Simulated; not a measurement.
## CH6FNSi: geometry relaxation

CH6FNSi, SMILES CN[SiH2]F, computed with r2SCAN/def2-SVP, RKS.

The geometry comes from this level: PBE0-D4/def2-TZVP. Figures and captions count atoms from 1; the log counts them from 0 in places.

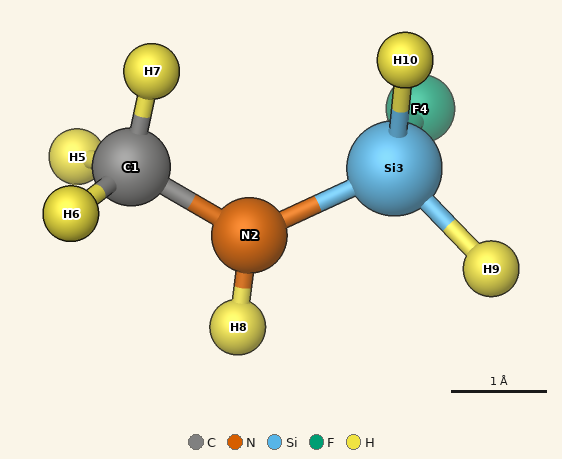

*The structure as given in the input (ball-and-stick view, seen at a tilt; atoms are numbered from 1 in the order of the input).*

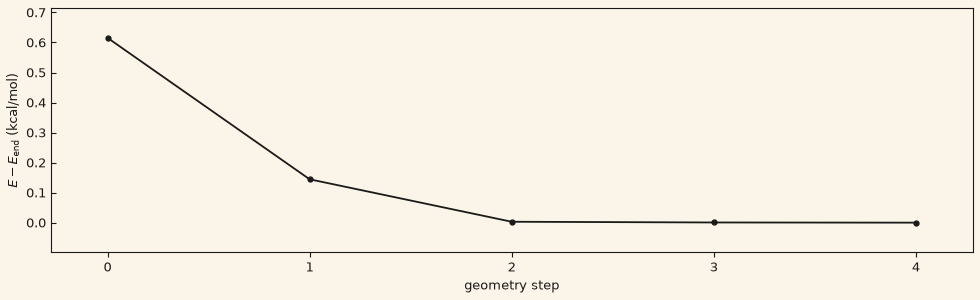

*Progress of the relaxation, step by step (the first geometry is step 0 here and step 1 in the log).*

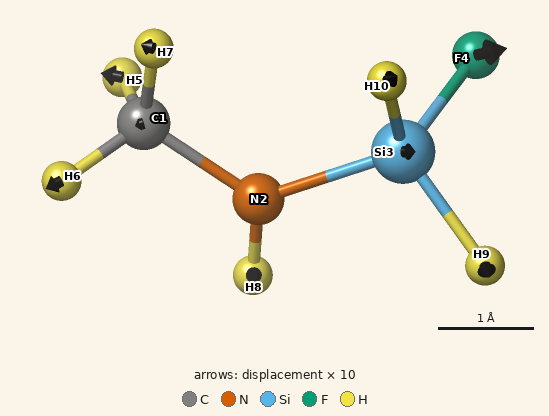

*The starting structure with the displacements as black arrows, magnified 10 times (ball-and-stick view, seen at a tilt). The two geometries are laid on each other by the best rigid fit.*

F4 moves most after the best rigid fit: 0.038 Å. Largest moves by element: F 0.038 Å, H 0.024 Å, Si 0.015 Å, C 0.010 Å, N 0.004 Å. Distances before and after: Si3–F4 1.606 → 1.635 Å, N2–Si3 1.693 → 1.709 Å, C1–H5 1.096 → 1.106 Å, C1–H6 1.094 → 1.104 Å. Over 4 geometry steps the energy falls by 0.62 kcal/mol. The largest force component goes from 0.73 to 0.0088 eV/Å. (Atoms are counted from 1 in the order of the input.)

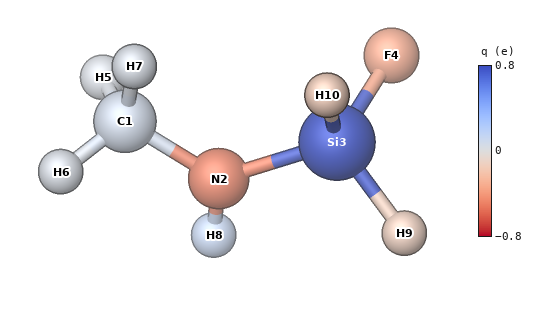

*Mulliken charges, as the colour of each atom (ball-and-stick view, seen at a tilt; atoms are numbered from 1 in the order of the input).*

By element: C +0.08, N −0.49, Si +0.76, F −0.36 and H −0.13 to +0.15 e.

The input that produced these results follows, with the program's output.

Input
```yaml
crystal:
  periodic: [false, false, false]
  atoms:
    - symbol: C
      position_ang: [-0.849800, 0.857200, -0.709100]
    - symbol: "N"
      position_ang: [-0.509200, -0.078400, 0.343000]
    - symbol: Si
      position_ang: [1.025800, -0.740400, 0.610900]
    - symbol: F
      position_ang: [1.444900, -1.904300, -0.413400]
    - symbol: H
      position_ang: [-1.310500, 0.373600, -1.577700]
    - symbol: H
      position_ang: [-1.532000, 1.630300, -0.344200]
    - symbol: H
      position_ang: [0.055800, 1.360600, -1.055300]
    - symbol: H
      position_ang: [-1.307300, -0.518400, 0.772500]
    - symbol: H
      position_ang: [1.028500, -1.356200, 1.956800]
    - symbol: H
      position_ang: [2.036700, 0.324700, 0.419600]
basis:
  gaussian:
    orbitals: def2-SVP
hamiltonian:
  xc: r2scan
relax: {}
```

Launch command:
```bash
dft run input.yaml --threads 1 --pin off --max-ram 3480MiB --events-out events.jsonl --progress --plain --runs-dir runs
```

Output
```
The last accepted step is kept in runs//last_step.txt (removed where the run ends without a failure and the disk answers)
Functional definition: r2SCAN
  name "r2SCAN"
  parameter k0 = 0.174
  parameter k1 = 0.065
  parameter a1 = 4.9479
  exchange = r2scan_x(k0 = k0, k1 = k1, a1 = a1)
  correlation = r2scan_c
1022 factors; their error is unknown
mean field evaluation 1: about -13204.0131 eV, gradient 6.0e1 eV
mean field evaluation 2: about -13189.9046 eV, gradient 9.7e1 eV
mean field evaluation 4: about -13211.2975 eV, gradient 5.9e0 eV
mean field evaluation 8: about -13211.2955 eV, gradient 2.4e-1 eV
mean field evaluation 16: about -13211.2956 eV, gradient 6.8e-6 eV
mean field -13211.29561087 eV, -485.5061587619 hartree, gradient 6.8e-6 eV, S^2 0.000000; 0 other end points of the search recorded, 0 dependent functions left out
the calculation of the forces begins
reference -13211.29562037 eV, -485.5061591109 hartree; 21, 21 occupied and 69, 69 virtual orbitals, 1022 factors
relax step   1: F+E_penalty+E_count = -13211.29561087 eV  Δ(F+E_penalty+E_count) = +0.000e0 eV  max|allowed force component| = 7.321e-1 eV/Å  Δτ_max = 0.0000 Å  (27 SCF iters, accepted)
these checks for a lower state are left out or cut short: starts, cluster_reference, orbital_swaps, neighbouring_geometries, increment
1022 factors; their error is unknown
mean field -13211.31603736 eV, -485.5069094212 hartree, gradient 1.2e-5 eV, S^2 0.000000; 0 other end points of the search recorded, 0 dependent functions left out
the calculation of the forces begins
reference -13211.31604688 eV, -485.5069097712 hartree; 21, 21 occupied and 69, 69 virtual orbitals, 1022 factors
relax step   2: F+E_penalty+E_count = -13211.31603736 eV  Δ(F+E_penalty+E_count) = -2.043e-2 eV  max|allowed force component| = 4.031e-1 eV/Å  Δτ_max = 0.0187 Å  (31 SCF iters, accepted)
these checks for a lower state are left out or cut short: starts, cluster_reference, orbital_swaps, neighbouring_geometries, increment
1022 factors; their error is unknown
mean field -13211.32217244 eV, -485.5071348812 hartree, gradient 1.3e-5 eV, S^2 0.000000; 0 other end points of the search recorded, 0 dependent functions left out
the calculation of the forces begins
reference -13211.32218196 eV, -485.5071352314 hartree; 21, 21 occupied and 69, 69 virtual orbitals, 1022 factors
relax step   3: F+E_penalty+E_count = -13211.32217244 eV  Δ(F+E_penalty+E_count) = -6.135e-3 eV  max|allowed force component| = 5.171e-2 eV/Å  Δτ_max = 0.0171 Å  (31 SCF iters, accepted)
these checks for a lower state are left out or cut short: starts, cluster_reference, orbital_swaps, neighbouring_geometries, increment
1022 factors; their error is unknown
mean field evaluation 32: about -13211.3222 eV, gradient 1.7e-1 eV
mean field -13211.32227589 eV, -485.5071386829 hartree, gradient 1.4e-5 eV, S^2 0.000000; 0 other end points of the search recorded, 0 dependent functions left out
the calculation of the forces begins
reference -13211.32228541 eV, -485.5071390330 hartree; 21, 21 occupied and 69, 69 virtual orbitals, 1022 factors
relax step   4: F+E_penalty+E_count = -13211.32227589 eV  Δ(F+E_penalty+E_count) = -1.034e-4 eV  max|allowed force component| = 1.433e-2 eV/Å  Δτ_max = 0.0033 Å  (22 SCF iters, accepted)
these checks for a lower state are left out or cut short: starts, cluster_reference, orbital_swaps, neighbouring_geometries, increment
1022 factors; their error is unknown
mean field -13211.32230229 eV, -485.5071396532 hartree, gradient 1.1e-5 eV, S^2 0.000000; 0 other end points of the search recorded, 0 dependent functions left out
the calculation of the forces begins
reference -13211.32231182 eV, -485.5071400033 hartree; 21, 21 occupied and 69, 69 virtual orbitals, 1022 factors
relax step   5: F+E_penalty+E_count = -13211.32230229 eV  Δ(F+E_penalty+E_count) = -2.640e-5 eV  max|allowed force component| = 8.810e-3 eV/Å  Δτ_max = 0.0034 Å  (22 SCF iters, accepted)
1022 factors; their error is unknown
mean field -13211.32230229 eV, -485.5071396532 hartree, gradient 1.1e-5 eV, S^2 0.000000; 1 other end points of the search recorded, 0 dependent functions left out
the calculation of the forces begins
reference -13211.32231182 eV, -485.5071400033 hartree; 21, 21 occupied and 69, 69 virtual orbitals, 1022 factors
Total energy: -13211.32231182 eV, -485.5071400033 hartree
Atom 0 at    -0.857432     0.862993    -0.709717 Å, force    -0.000905     0.000162     0.000138 eV/Å
Atom 1 at    -0.510947    -0.079207     0.338971 Å, force     0.000712     0.005836    -0.002275 eV/Å
Atom 2 at     1.038458    -0.744438     0.617982 Å, force     0.000235    -0.008810    -0.006381 eV/Å
Atom 3 at     1.459968    -1.938725    -0.415922 Å, force    -0.002699     0.005436     0.006478 eV/Å
Atom 4 at    -1.326118     0.386246    -1.591100 Å, force     0.000123     0.000806     0.000550 eV/Å
Atom 5 at    -1.545301     1.643518    -0.341082 Å, force     0.000566    -0.000479    -0.000276 eV/Å
Atom 6 at     0.052603     1.374593    -1.061251 Å, force    -0.000506    -0.000376     0.000484 eV/Å
Atom 7 at    -1.314172    -0.530323     0.768010 Å, force     0.002230    -0.003872     0.000138 eV/Å
Atom 8 at     1.032986    -1.350265     1.974525 Å, force     0.000271     0.000120     0.001205 eV/Å
Atom 9 at     2.052855     0.324308     0.422684 Å, force    -0.000026     0.001177    -0.000060 eV/Å
Dipole moment:    -0.366615     0.262768     0.077140 e Å
```

Trajectory as extended XYZ (Å, eV, eV/Å), 5 frames, from step=1 to step=5
```
10
Properties=species:S:1:pos:R:3:forces:R:3 step=1 energy=-13211.29561
C    -0.8498    0.8572   -0.7091    0.0304  -0.1603   0.1964
N    -0.5092   -0.0784    0.3430   -0.0742   0.2413  -0.1272
Si    1.0258   -0.7404    0.6109    0.1658   0.4425   0.6101
F     1.4449   -1.9043   -0.4134    0.2432  -0.7321  -0.6480
H    -1.3105    0.3736   -1.5777   -0.1547  -0.1037  -0.2923
H    -1.5320    1.6303   -0.3442   -0.2106   0.2501   0.0664
H     0.0558    1.3606   -1.0553    0.2447   0.1542  -0.1128
H    -1.3073   -0.5184    0.7725   -0.3164  -0.1705   0.1718
H     1.0285   -1.3562    1.9568   -0.0089  -0.0264   0.1286
H     2.0367    0.3247    0.4196    0.0806   0.1048   0.0069
10
Properties=species:S:1:pos:R:3:forces:R:3 step=2 energy=-13211.31604
C    -0.8543    0.8595   -0.7102    0.0211  -0.0654   0.0775
N    -0.5098   -0.0810    0.3411   -0.1402   0.1310  -0.0801
Si    1.0327   -0.7451    0.6123    0.0875   0.2951   0.3956
F     1.4537   -1.9205   -0.4167    0.1349  -0.4031  -0.3555
H    -1.3205    0.3803   -1.5876   -0.0463  -0.0297  -0.0825
H    -1.5396    1.6391   -0.3440   -0.0600   0.0683   0.0238
H     0.0554    1.3674   -1.0601    0.0669   0.0425  -0.0319
H    -1.3127   -0.5224    0.7758   -0.0702  -0.0474   0.0385
H     1.0322   -1.3544    1.9668   -0.0071  -0.0072   0.0213
H     2.0460    0.3258    0.4257    0.0133   0.0159  -0.0066
10
Properties=species:S:1:pos:R:3:forces:R:3 step=3 energy=-13211.32217
C    -0.8572    0.8618   -0.7105    0.0066  -0.0107   0.0162
N    -0.5111   -0.0805    0.3392   -0.0150   0.0282  -0.0251
Si    1.0384   -0.7455    0.6167   -0.0050   0.0388   0.0517
F     1.4616   -1.9356   -0.4182    0.0106  -0.0359  -0.0296
H    -1.3266    0.3854   -1.5916    0.0006  -0.0019   0.0007
H    -1.5443    1.6429   -0.3418   -0.0009   0.0021   0.0010
H     0.0533    1.3726   -1.0620   -0.0011  -0.0005  -0.0012
H    -1.3153   -0.5255    0.7727    0.0081  -0.0118  -0.0003
H     1.0321   -1.3525    1.9735    0.0019   0.0020  -0.0111
H     2.0521    0.3256    0.4252   -0.0058  -0.0101  -0.0024
10
Properties=species:S:1:pos:R:3:forces:R:3 step=4 energy=-13211.32228
C    -0.8573    0.8625   -0.7101    0.0007  -0.0041   0.0058
N    -0.5111   -0.0797    0.3391   -0.0011   0.0143  -0.0098
Si    1.0384   -0.7447    0.6177   -0.0024  -0.0001   0.0044
F     1.4611   -1.9373   -0.4173   -0.0017  -0.0011   0.0014
H    -1.3263    0.3856   -1.5912    0.0004   0.0010   0.0007
H    -1.5448    1.6433   -0.3415    0.0008   0.0000  -0.0007
H     0.0529    1.3736   -1.0617   -0.0011  -0.0007   0.0001
H    -1.3149   -0.5278    0.7703    0.0048  -0.0083   0.0004
H     1.0325   -1.3515    1.9740    0.0010   0.0005  -0.0020
H     2.0525    0.3248    0.4239   -0.0013  -0.0015  -0.0004
10
Properties=species:S:1:pos:R:3:forces:R:3 step=5 energy=-13211.32230
C    -0.8574    0.8630   -0.7097   -0.0009   0.0002   0.0001
N    -0.5109   -0.0792    0.3390    0.0007   0.0058  -0.0023
Si    1.0385   -0.7444    0.6180    0.0002  -0.0088  -0.0064
F     1.4600   -1.9387   -0.4159   -0.0027   0.0054   0.0065
H    -1.3261    0.3862   -1.5911    0.0001   0.0008   0.0006
H    -1.5453    1.6435   -0.3411    0.0006  -0.0005  -0.0003
H     0.0526    1.3746   -1.0613   -0.0005  -0.0004   0.0005
H    -1.3142   -0.5303    0.7680    0.0022  -0.0039   0.0001
H     1.0330   -1.3503    1.9745    0.0003   0.0001   0.0012
H     2.0529    0.3243    0.4227    0.0000   0.0012  -0.0001
```

Results in brief

```tsv
quantity	value
outcome	converged
total energy	−485.507140 hartree
basis functions	90
largest force	0.011 eV/Å
SCF solution under orbital rotations	stable
dipole moment	2.20 D
hardware	1 thread of Arm Neoverse V1, 24 GiB of memory available, shared host
wall time	29 s
peak memory	0.16 GiB
```
